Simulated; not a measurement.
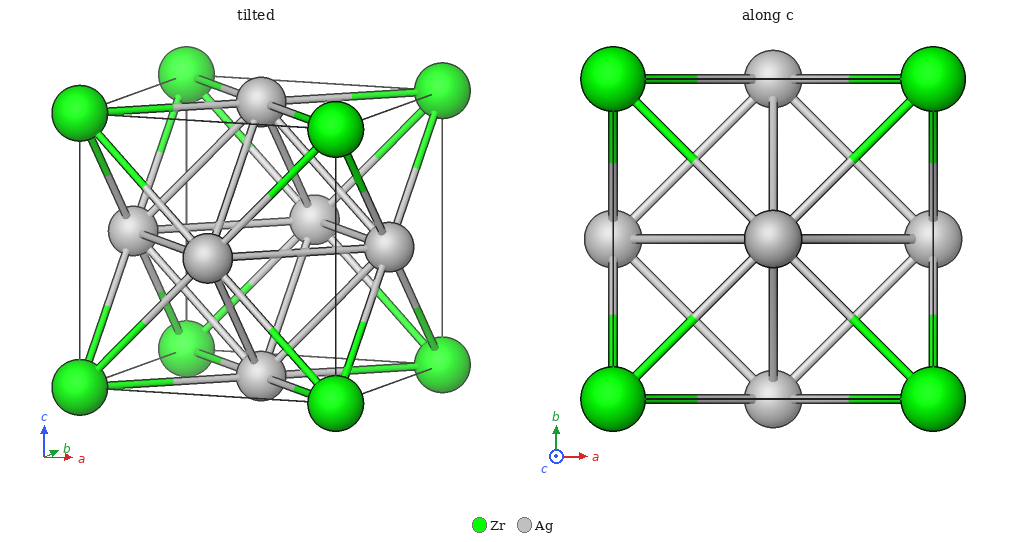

A ball-and-stick rendering, viewed slightly off an axis and along the c axis. One conventional unit cell is framed, with atoms on its boundary repeated.

ZrAg3, Cu₃Au (L1₂) type, space group Pm-3m (No. 221), a = 4.273 Å, b = 4.273 Å, c = 4.273 Å, α = 90.00°, β = 90.00°, γ = 90.00°. It goes back to a structure type filled with these elements by a generator (whether the compound takes this form wasn't checked). Earlier steps of the study, as a rule a relaxation of our own, may have changed the cell and positions, so they can lie some per cent off the listed ones. It was the input of a calculation with the program.

This one geometry was computed with an electronic-structure code (DFT, plane waves, PAW) at five levels of theory: PBEsol, PBE, r2SCAN, LDA and PBE with spin-orbit coupling.

Which level gives the highest pressure at this volume, and what does that say about its equilibrium volume?

Highest: PBE (0.0 GPa) and PBE with spin-orbit coupling (-0.1 GPa), which points to the largest equilibrium volume. Lowest, with the smallest volume: LDA (-9.1 GPa). Levels within 0.5 GPa of each other can't be told apart.

How does the band gap change with the level of theory?

All levels give a metal.

Collect the results in a table.

| level | cutoff (eV) | k-mesh of the run's cell | gap (eV) | pressure (GPa) |
| --- | --- | --- | --- | --- |
| PBEsol | 420 | 8×8×8 | metal | -5.5 |
| PBE | 420 | 8×8×8 | metal | 0.0 |
| r2SCAN | 500 | 8×8×8 | metal | -2.2 |
| LDA | 420 | 8×8×8 | metal | -9.1 |
| PBE with spin-orbit coupling | 420 | 8×8×8 | metal | -0.1 |

Gaps are taken on the k-mesh, the band path or extra points of each run.

Wall times with 4 atoms in the input: LDA single point, 3.3 s; PBEsol single point, 3.3 s; r2SCAN single point, 7.9 s; PBE single point, 20 s; PBE single point with spin-orbit coupling, 34 s. They ran on 2 threads of Arm Neoverse V2. Launch command: `dft run input.yaml --threads 2 --pin off --max-ram 2662MiB --backend cpu --events-out ev --progress --plain --runs-dir out`. Each time covers all that its run computed. The hosts were shared, and the program was a development build.
